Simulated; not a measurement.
```xyz
9

Sn   -0.2609    1.2544   -0.6635
F     1.2161    0.7413    0.5086
H    -0.1786    0.2251   -2.0053
H    -1.6646    1.1742    0.2872
H     0.1807    2.8632   -1.0231
H     1.2596   -1.0303    0.7409
O     0.8633   -1.9191    0.6659
O    -0.4763   -1.5649    0.3307
H    -0.9392   -1.7440    1.1583
```

The reactant side of a reaction path; geometry: PBE0-D4/def2-TZVP; core potentials replace the inner electrons of Sn.

Theory: RKS PBE0-D4/def2-TZVPP.

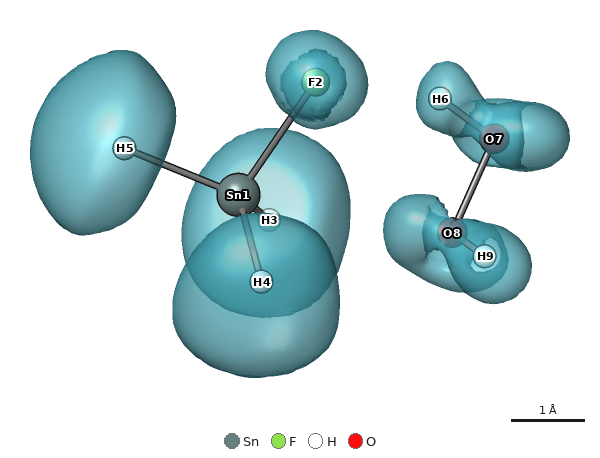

FH₃Sn···H₂O₂. Isosurface of the ELF at 0.8 (cyan), seen at a tilt. Core shells and regions of very low density are left out.

> Where are the electrons localised?

The ELF exceeds this value in three regions around hydrogen nuclei, one region wrapped around F (its valence shell) and two joined regions spread over several atoms (H, O), in which their bonds and any lone pairs are merged.

Values along some short contacts:
F2···H6 (1.79 Å): the ELF dips to about 0.10 between them: a closed-shell contact with the geometry of a hydrogen bond. O–O (1.43 Å): the ELF peaks at about 0.75 between the atoms.

Timing: a run of the PBE0-D4/def2-TZVPP calculation behind this (9 atoms in its input) took 2 s of wall time on 4 threads of Arm Neoverse V2. Launch command: `dft run in.yaml --threads 4 --pin off --events-out ev --progress --plain --max-ram 9574MiB`. The host was shared, so the time is rough. The program was a development build.
